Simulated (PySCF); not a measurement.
# [TeS3]-: relaxation and vibrations of the doublet

Where does doublet [TeS3]- go from a PBE0 minimum start, is the end point a minimum, and what are its modes, charges and moments?

The runs use PySCF 2.14.0; B3LYP, basis Te def2-SVPD with ECP28, S def2-SVPD, scalar-relativistic core potentials, no spin–orbit coupling, density fitting.

## Step 1: The system as given

4 atoms, charge -1, spin multiplicity 2.

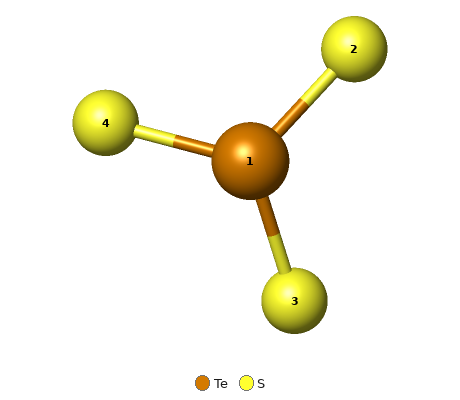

Start geometry, drawn with tellurium orange, sulfur yellow; atoms are numbered from 1 in the order of the file.

Z-matrix (Å, degrees; charge -1 multiplicity 2):
```
Te
S  1 2.3149
S  1 2.3149 2 113.02
S  1 2.3149 2 113.02 3 -129.94
```

## Step 2: Finding the electronic state

The steps below are one call of a driver around PySCF. For each, scf.py gives the equivalent set-up of the SCF; relaxations use the driver's own optimiser. After this first run the driver tries any further starts and a stability analysis.

Contents of scf.py:

```python
from pyscf import gto, scf, dft
mol = gto.M(atom='''
Te    -0.000000    -0.265080    -0.000000
S     -0.000830     0.359010     2.229230
S      1.930990     0.359010    -1.113890
S     -1.930150     0.359010    -1.115340''',
    basis={'Te': 'def2-SVPD', 'S': 'def2-SVPD'},
    ecp={'Te': 'def2-SVPD'},
    charge=-1, spin=1)
mf = dft.UKS(mol, xc='B3LYP')
mf.grids.atom_grid = (50, 194)
aux = {'Te': 'def2-universal-JKFIT', 'S': 'def2-universal-JKFIT'}
mf = mf.density_fit(auxbasis=aux)
mf.conv_tol = 1e-08
mf.diis_space = 10
mf.max_cycle = 60
mf.init_guess = 'minao'
mf.verbose = 4
mf.kernel()
```

Started as:

```
> OMP_NUM_THREADS=4 python axn.py task.json out
```

The program printed:

```text
init E= -1434.59033382563
[... the frontier-level lines of each cycle are left out ...]
cycle= 1 E= -1458.86897619839  delta_E= -24.3  |g|= 2.58  |ddm|= 7.39
cycle= 2 E= -1450.78371607743  delta_E= 8.09  |g|= 5.12  |ddm|= 68.7
cycle= 3 E= -1461.58693939118  delta_E= -10.8  |g|= 1.08  |ddm|= 68.9
cycle= 4 E= -1462.27564727817  delta_E= -0.689  |g|= 0.509  |ddm|= 2.18
cycle= 5 E= -1462.45040566687  delta_E= -0.175  |g|= 0.0965  |ddm|= 0.821
cycle= 6 E= -1462.45618055909  delta_E= -0.00577  |g|= 0.0335  |ddm|= 0.196
cycle= 7 E= -1462.45697091592  delta_E= -0.00079  |g|= 0.008  |ddm|= 0.0454
cycle= 8 E= -1462.45702746157  delta_E= -5.65e-05  |g|= 0.00267  |ddm|= 0.0167
cycle= 9 E= -1462.45702924329  delta_E= -1.78e-06  |g|= 0.00269  |ddm|= 0.00803
cycle= 10 E= -1462.45703494119  delta_E= -5.7e-06  |g|= 0.000966  |ddm|= 0.00559
cycle= 11 E= -1462.45703581027  delta_E= -8.69e-07  |g|= 8.69e-05  |ddm|= 0.00194
cycle= 12 E= -1462.4570358207  delta_E= -1.04e-08  |g|= 2.3e-05  |ddm|= 0.000275
cycle= 13 E= -1462.4570358216  delta_E= -8.96e-10  |g|= 5.99e-06  |ddm|= 0.000103
Extra cycle  E= -1462.45703582152  delta_E= 7.75e-11  |g|= 1.24e-05  |ddm|= 2.97e-05
converged SCF energy = -1462.45703582152  <S^2> = 0.7603259  2S+1 = 2.0102994
```

This step, with its further starts and checks, needed 16 s of wall time on 4 threads of Intel Xeon at 2.50GHz (Skylake/Cascade Lake), shared host.

No lower solution of this spin turned up in the test of internal stability.

## Step 3: Relaxation: PBE0 minimum start, doublet

The program finds C3v symmetry in the start, which this walk keeps.

Edit scf.py of step 2 so:

```diff
@@ -3,4 +3,4 @@
-Te    -0.000000    -0.265080    -0.000000
-S     -0.000830     0.359010     2.229230
-S      1.930990     0.359010    -1.113890
-S     -1.930150     0.359010    -1.115340''',
+Te    -0.000000    -0.265077     0.000000
+S     -0.000835     0.359013     2.229230
+S      1.930988     0.359012    -1.113892
+S     -1.930152     0.359014    -1.115338''',
@@ -17 +16,0 @@
-mf.init_guess = 'minao'
```

Energy and gradient, step by step:

| step | energy (Eh) | change (kJ/mol) | largest symmetric gradient (Eh/bohr) |
| --- | --- | --- | --- |
| 0 | -1462.457036 | 0.00 | 0.00984 |
| 1 | -1462.457932 | -2.35 | 0.00207 |
| 2 | -1462.457986 | -2.49 | 0.00057 |
| 3 | -1462.457990 | -2.50 | 0.00006 |

The walk took 29 s.

Geometry (Å) and forces (eV/Å) at some steps:

```
step 0
Te   0.000  -0.265   0.000   0.001  -0.409  -0.008
S   -0.001   0.359   2.229   0.000   0.135   0.512
S    1.931   0.359  -1.114   0.435   0.137  -0.252
S   -1.930   0.359  -1.115  -0.435   0.137  -0.252
step 1
Te   0.000  -0.284   0.000   0.000  -0.022  -0.008
S   -0.001   0.365   2.250   0.000   0.007   0.112
S    1.949   0.365  -1.124   0.089   0.007  -0.052
S   -1.948   0.365  -1.126  -0.089   0.007  -0.052
step 2
Te   0.000  -0.270   0.000   0.001  -0.029  -0.008
S   -0.001   0.361   2.262   0.000   0.010   0.005
S    1.960   0.361  -1.131  -0.004   0.010   0.002
S   -1.959   0.361  -1.132   0.003   0.010   0.001
step 3
Te   0.000  -0.275   0.000   0.000   0.003  -0.006
S   -0.001   0.362   2.261   0.000  -0.001   0.004
S    1.958   0.362  -1.130  -0.003  -0.001   0.001
S   -1.957   0.362  -1.131   0.003  -0.001   0.001
```

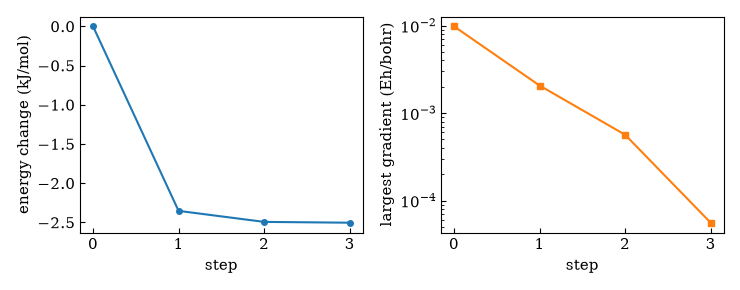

Energy and largest gradient along the walk.

After 3 steps and 2.5 kJ/mol it ends at C3v: Te–S 2.349 Å (×3); S–Te–S 112.9° (×3).

## Step 4: Frequencies

The point is checked on the finer grid, and tightened if its gradient asks for it. The Hessian and the dipole derivatives come from central differences of analytic gradients, with steps of 0.02 bohr.

Edit scf.py of step 3 so:

```diff
@@ -3,4 +3,4 @@
-Te    -0.000000    -0.265077     0.000000
-S     -0.000835     0.359013     2.229230
-S      1.930988     0.359012    -1.113892
-S     -1.930152     0.359014    -1.115338''',
+Te    -0.000000    -0.270859     0.000000
+S     -0.000847     0.366844     2.260749
+S      1.958290     0.366843    -1.129641
+S     -1.957443     0.366844    -1.131108''',
@@ -11 +11 @@
-mf.grids.atom_grid = (50, 194)
+mf.grids.atom_grid = (75, 302)
@@ -14 +14 @@
-mf.conv_tol = 1e-08
+mf.conv_tol = 1e-10
```

This SCF starts from the last density.

Log of the central SCF (cycles and frontier levels):

```text
init E= -1462.45799053521
[... the frontier-level lines of each cycle are left out ...]
cycle= 1 E= -1462.45799053488  delta_E= 3.26e-10  |g|= 2.27e-05  |ddm|= 4.72e-05
cycle= 2 E= -1462.45799053229  delta_E= 2.59e-09  |g|= 6.07e-05  |ddm|= 0.000123
cycle= 3 E= -1462.45799053524  delta_E= -2.95e-09  |g|= 7.23e-06  |ddm|= 9.54e-05
cycle= 4 E= -1462.45799053528  delta_E= -4.23e-11  |g|= 6.08e-07  |ddm|= 9.77e-06
Extra cycle  E= -1462.45799053529  delta_E= -3.18e-12  |g|= 1.18e-06  |ddm|= 3.84e-06
converged SCF energy = -1462.45799053529  <S^2> = 0.7618988  2S+1 = 2.0118636
```

The whole step took 1.7 min.

Geometry: C3v; Te–S 2.349 Å (×3); S–Te–S 112.9° (×3).

Modes, for the most abundant isotopes:

| symmetry | ω (cm⁻¹) | IR (km/mol) | μ (u) | type |
| --- | --- | --- | --- | --- |
| e | 129 | 4.0 | 35.18 | bend |
| a1 | 136 | 6.9 | 44.56 | bend |
| e | 354 | 102 | 40.08 | stretch |
| a1 | 357 | 1.2 | 33.22 | stretch |

μ is the mass of the mode for normalised Cartesian displacements, not the reduced mass of the usual diatomic formula.

All wavenumbers are real: a minimum.

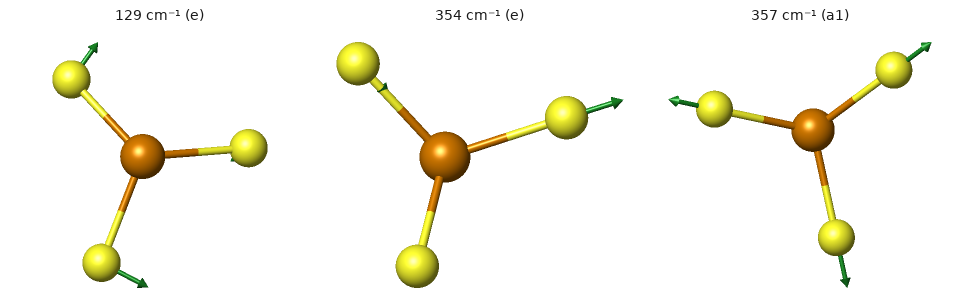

Displacements of 3 of the modes, as arrows (one member where a mode is degenerate).

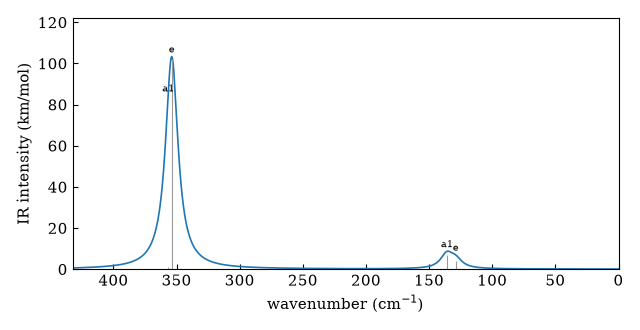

The harmonic infrared spectrum (widths in cm⁻¹). Lines are broadened to a width of 12 cm⁻¹ (Lorentzian).

Properties at this point:

- Dipole moment about the centre of mass: 2.13 D
- Highest occupied level: -2.35 eV
- Lowest empty level: -0.61 eV
- Rotational constants: 0.06301, 0.06301, 0.03439 cm⁻¹
- Zero-point energy: 8.7 kJ/mol
- Principal polarisabilities: 92.4, 183.6, 183.6 bohr³
- Principal traceless quadrupole moments about the centre of mass: -8.16, -8.15, 16.31 D Å
- Entropy at 298.15 K and 1 bar (electronic part: spin only): 345.0 J/(mol K)
- Heat capacity Cp at 298.15 K: 77.0 J/(mol K)
- Enthalpy at 298.15 K above 0 K: 18.05 kJ/mol
- Rotational symmetry number: 3
- Spin squared ⟨S²⟩: 0.762

Populations by atom (charges in e):

```tsv
atom	Mulliken	Löwdin	polar tensor	spin (Mulliken)	Mayer order to Te1
Te1	1.21	0.28	0.71	0.11	–
S2,3,4	-0.74	-0.43	-0.57	0.30	1.20
```

Outer orbital energies (eV). α occupied: -6.20, -5.38, -3.25, -3.25, -2.88, -2.88, -2.46, -2.36; empty: 1.35, 2.70, 2.70, 3.46. β occupied: -5.94, -5.94, -5.10, -2.96, -2.96, -2.56, -2.56, -2.35; empty: -0.61, 1.44, 2.88, 2.88.

Mulliken populations on Te1 (outside its core potential): s 3.47, p 8.95, d 10.37.

## Step 5: What came out

| quantity | value |
| --- | --- |
| minimum | doublet, C3v |
| geometry | Te–S 2.349 Å (×3); S–Te–S 112.9° (×3) |
| wavenumbers (cm⁻¹) | 129 (e), 136 (a1), 354 (e), 357 (a1) |
| dipole moment (centre of mass) | 2.13 D |
| highest occupied, lowest empty level (either spin) | -2.35, -0.61 eV |
| polar-tensor charge of Te1 | +0.71 e |
| zero-point energy | 8.7 kJ/mol |
| entropy at 298.15 K | 345.0 J/(mol K) |
| ⟨S²⟩ | 0.762 |

**Reading.** The molecule stays C3v, as typed, and the end point is a minimum. The strongest infrared band lies at 354 cm⁻¹ (e, stretch). Other starts or spin states, not run here, may lie lower. Spin–orbit coupling, left out here, can matter for elements this heavy.

The search up to here took 2.5 min.
